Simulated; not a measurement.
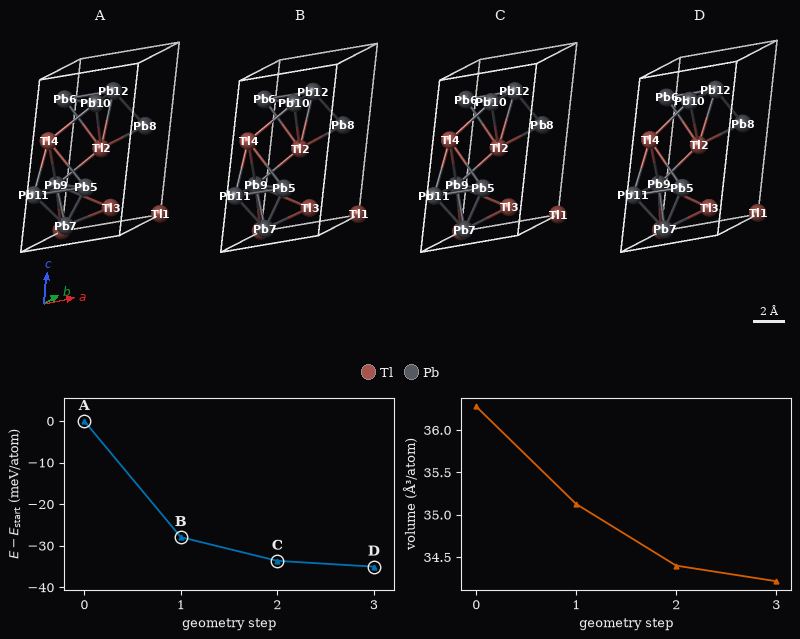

Frames of a relaxation of solid TlPb$_{2}$ (a generated structure, set up in P1) (coarse preliminary run), marked on the history of the run. Style: ball-and-stick. Shown: the cell of the calculation, reduced to other axes, slightly off an axis. Lengths and directions refer to the drawn axes.

All numbers below come from an electronic-structure code, DFT PBE, scalar-relativistic, plane waves, PAW. Set-up: plane-wave cutoff 420 eV; k-point mesh 6 × 6 × 6; occupations gaussian; smearing width 0.2 eV; no spin polarisation; cell and atoms relaxed; force threshold 0.025 eV/Å; at most 60 steps.

### What happens along the run?

The run was cut off at its time limit before the relaxation converged, so the last structure is only a point on the way. The energy falls by 35.0 meV per atom in 3 geometry steps. Largest force component: 0.66 eV/Å at the start, 0.01 eV/Å at the end. Pressure: −0.96 GPa at the start and −0.05 GPa at the end. Pb10 moves most relative to the cell: 0.35 Å roughly along [−3 −1 1]. Largest moves by element: Pb 0.35 Å, Tl 0.19 Å. The volume changes by −5.7 %, with a 6.660 → 6.548 Å (−1.7 %), b 6.848 → 6.574 Å (−4.0 %), c 11.511 → 11.607 Å (+0.8 %), α 74.1° → 73.8°, β 74.1° → 73.7°, γ 61.0° → 60.3°. Near-neighbour distances that change, for instance: Tl1–Pb10 4.138 → 3.717 Å, Tl4–Pb10 3.723 → 4.110 Å, Tl1–Pb12 4.105 → 3.720 Å, Pb7–Pb10 3.718 → 3.343 Å. Among the angles between lasting bonds that change: Pb6–Pb10–Pb12 124.3° → 105.6°, Pb9–Pb5–Pb11 119.3° → 133.7°, Pb6–Pb12–Pb10 120.5° → 134.5°. The space group stays P1 (No. 1). The run took 9.7 min on 4 threads of Arm Neoverse V2, with other jobs on the host, peak memory 3.3 GiB. From step 0 to 1: Pb7 moves most (0.20 Å), volume −3.2 %, energy −27.9 meV per atom. From step 1 to 2: Pb10 moves most (0.20 Å), volume −2.1 %, energy −5.7 meV per atom. From step 2 to 3: Pb9 moves most (0.13 Å), volume −0.5 %, energy −1.4 meV per atom.

```tsv
step	E − E(0), meV/atom	largest force component, eV/Å	pressure, GPa	volume, Å³/atom
0	0.00	0.6612	-0.96	36.279
1	-27.91	0.2007	-0.54	35.127
2	-33.61	0.0295	-0.07	34.401
3	-35.01	0.0105	-0.05	34.216
```
